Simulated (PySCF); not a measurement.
C4H2F3N3: spin–spin coupling calculation

- system: C4H2F3N3, SMILES FC(F)(F)c1ccnnn1
- method: PBE0/pcSseg-1 indirect spin-spin coupling, non-relativistic, gas phase (PySCF 2.14.0)

Some settings of this run were made unusual or wrong on purpose. The geometry comes from this level: GFN2-xTB. Figures and captions count atoms from 1; the log counts them from 0 in places.

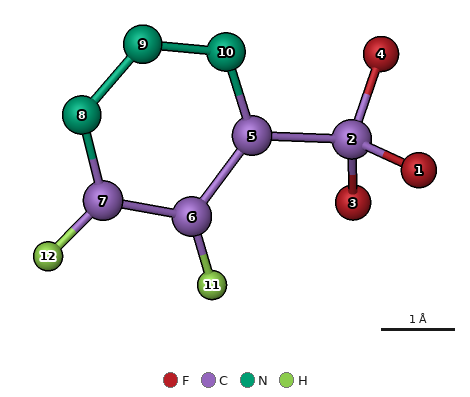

Fig. 1: The input geometry (ball-and-stick view, seen at a tilt; atoms are numbered from 1 in the order of the input).

### Outcome

| quantity | value |
| --- | --- |
| outcome | converged |
| total energy | −616.638574 hartree |
| HOMO | −7.75 eV |
| LUMO | −2.62 eV |
| dipole moment | 4.45 D |
| hardware | 1 CPU thread, shared host |
| wall time | 37 s |
| peak memory | 0.84 GiB |

### What went wrong

Some settings of this run were drawn to be unusual or wrong. It converged; results that depend on the unusual settings are not reference values.

### Input
```
{"job": {"kind": "j", "xc": "PBE0", "basis": "pcSseg-1", "scf": {"damp": 2.0, "max_cycle": 54}}, "charge": 0, "multiplicity": 1}
F     -2.068100    -0.118359    -1.588583
C     -1.799772     0.115103    -0.294560
F     -2.284211    -0.935164     0.389520
F     -2.498776     1.182380     0.074334
C     -0.309926     0.269092    -0.069382
C      0.502510    -0.832905     0.171295
C      1.845497    -0.514571     0.349887
N      2.267601     0.738793     0.273391
N      1.444557     1.697083     0.027906
N      0.184431     1.499056    -0.139339
H      0.119142    -1.839442     0.221812
H      2.598244    -1.261751     0.557691
```

The first line tells a small driver script what to run in PySCF; the rest is the geometry in Å.

Run as:
```bash
OMP_NUM_THREADS=1 python <driver script> task.json out
```

### What the program printed
```
damping 2.00 in the first 6 cycles
final grid: 123368 points
cycle   1  E = -616.4901781728  dE =  2.107e+00  |g| = 9.305e-01  |ddm| = 3.617e+00
cycle   2  E = -615.3169547974  dE =  1.173e+00  |g| = 2.738e+00  |ddm| = 1.175e+00
cycle   3  E = -605.8273141673  dE =  9.490e+00  |g| = 7.051e+00  |ddm| = 3.976e+00
cycle   4  E = -559.5106524277  dE =  4.632e+01  |g| = 1.576e+01  |ddm| = 5.052e+01
cycle   5  E = -327.0342639332  dE =  2.325e+02  |g| = 2.964e+01  |ddm| = 1.012e+02
cycle   6  E = -294.9468629352  dE =  3.209e+01  |g| = 2.786e+01  |ddm| = 1.359e+02
cycle   7  E = -342.9333423881  dE = -4.799e+01  |g| = 2.532e+01  |ddm| = 3.407e+01
cycle   8  E = -465.7146961104  dE = -1.228e+02  |g| = 1.551e+01  |ddm| = 1.180e+02
cycle   9  E = -378.9644965752  dE =  8.675e+01  |g| = 1.976e+01  |ddm| = 1.171e+02
cycle  10  E = -564.8368218149  dE = -1.859e+02  |g| = 9.348e+00  |ddm| = 2.603e+01
cycle  11  E = -554.3329294748  dE =  1.050e+01  |g| = 1.349e+01  |ddm| = 4.715e+01
cycle  12  E = -596.9642400279  dE = -4.263e+01  |g| = 7.926e+00  |ddm| = 3.337e+01
cycle  13  E = -612.1148502339  dE = -1.515e+01  |g| = 4.046e+00  |ddm| = 2.749e+01
cycle  14  E = -610.2643851787  dE =  1.850e+00  |g| = 4.359e+00  |ddm| = 1.690e+01
cycle  15  E = -616.3369568826  dE = -6.073e+00  |g| = 1.233e+00  |ddm| = 6.053e+00
cycle  16  E = -616.4867155462  dE = -1.498e-01  |g| = 8.788e-01  |ddm| = 1.280e+00
cycle  17  E = -616.6279712818  dE = -1.413e-01  |g| = 2.321e-01  |ddm| = 6.522e-01
cycle  18  E = -616.6336352420  dE = -5.664e-03  |g| = 1.445e-01  |ddm| = 2.097e-01
cycle  19  E = -616.6381081156  dE = -4.473e-03  |g| = 4.497e-02  |ddm| = 1.591e-01
cycle  20  E = -616.6383803042  dE = -2.722e-04  |g| = 3.031e-02  |ddm| = 6.331e-02
cycle  21  E = -616.6385599432  dE = -1.796e-04  |g| = 8.026e-03  |ddm| = 2.869e-02
cycle  22  E = -616.6385734138  dE = -1.347e-05  |g| = 2.048e-03  |ddm| = 9.526e-03
cycle  23  E = -616.6385740999  dE = -6.862e-07  |g| = 7.708e-04  |ddm| = 1.727e-03
cycle  24  E = -616.6385742048  dE = -1.049e-07  |g| = 1.813e-04  |ddm| = 6.652e-04
cycle  25  E = -616.6385742123  dE = -7.459e-09  |g| = 4.179e-05  |ddm| = 2.063e-04
cycle  26  E = -616.6385742126  dE = -3.399e-10  |g| = 2.513e-05  |ddm| = 5.364e-05
converged SCF energy = -616.6385742126

Indirect spin-spin couplings (Hz)
  i      j    bonds     total        FC       PSO       DSO        SD
  0 F    1 C    1   -267.716  -243.486   -34.080     1.498     8.352
  0 F    2 F    2    158.952   122.693   -18.692    -0.182    55.132
  0 F    3 F    2    148.146   119.039   -23.386    -0.244    52.738
  0 F    4 C    2     32.458    33.456    -2.146     0.261     0.886
  0 F    5 C    3      2.428     3.389     0.134    -0.007    -1.088
  0 F    6 C    4     -1.591    -1.848     0.062    -0.165     0.361
  0 F    7 N    5     -1.460    -1.541    -0.175     0.085     0.172
  0 F    8 N    4      0.584     0.749     0.054     0.087    -0.306
  0 F    9 N    3     -0.746    -1.730     0.170    -0.006     0.819
  0 F   10 H    4     -1.139    -1.305     0.480    -0.009    -0.306
  0 F   11 H    5      0.824     0.785     0.837    -0.858     0.060
  1 C    2 F    1   -259.160  -236.203   -33.082     1.504     8.621
  1 C    3 F    1   -269.377  -237.574   -40.067     1.505     6.758
  1 C   10 H    3      2.323     2.242    -0.214     0.295         -
  1 C   11 H    4      1.613     1.642     0.177    -0.206         -
  2 F    3 F    2    131.035   109.257   -28.272    -0.223    50.273
  2 F    4 C    2     44.422    44.009    -0.955     0.249     1.119
  2 F    5 C    3      1.452     2.250    -0.893     0.216    -0.121
  2 F    9 N    3     -3.492    -2.271    -1.227     0.101    -0.094
  2 F   10 H    4      0.826     0.705    -1.374     1.485     0.009
  2 F   11 H    5     -0.309    -0.157     0.477    -0.664     0.034
  3 F    4 C    2     32.804    30.957    -0.210     0.202     1.855
  3 F    5 C    3      6.129     3.594     2.431    -0.271     0.375
  3 F    6 C    4      1.151     0.959     0.295    -0.247     0.144
  3 F    8 N    4      0.370     0.047     0.220     0.076     0.027
  3 F    9 N    3     -2.008    -2.431     0.669    -0.119    -0.127
  3 F   10 H    4     -0.901    -0.568     1.143    -1.290    -0.186
  3 F   11 H    5      0.826     0.970     0.987    -1.134     0.003
  4 C   10 H    2     -3.197    -1.938    -1.193    -0.066         -
  4 C   11 H    3      4.955     4.963     0.395    -0.403         -
  5 C   10 H    1    168.031   167.454    -0.469     1.046         -
  5 C   11 H    2      2.831     3.914    -0.782    -0.300         -
  6 C   10 H    2     -2.064    -0.766    -1.038    -0.260         -
  6 C   11 H    1    184.105   183.748    -0.614     0.971         -
  7 N   10 H    3     -0.919    -0.755    -0.370     0.206         -
  7 N   11 H    2     -8.028    -9.526     1.394     0.105         -
  8 N   10 H    4     -1.357    -1.110    -0.445     0.198         -
  8 N   11 H    3     -2.970    -3.062    -0.167     0.258         -
  9 N   10 H    3     -0.702    -0.612    -0.288     0.198         -
  9 N   11 H    4      0.724     0.896    -0.377     0.205         -
 10 H   11 H    3      4.139     4.280     0.305    -0.446         -
```

Hardware used: one thread of Arm Neoverse V2. The machine was shared with other jobs.
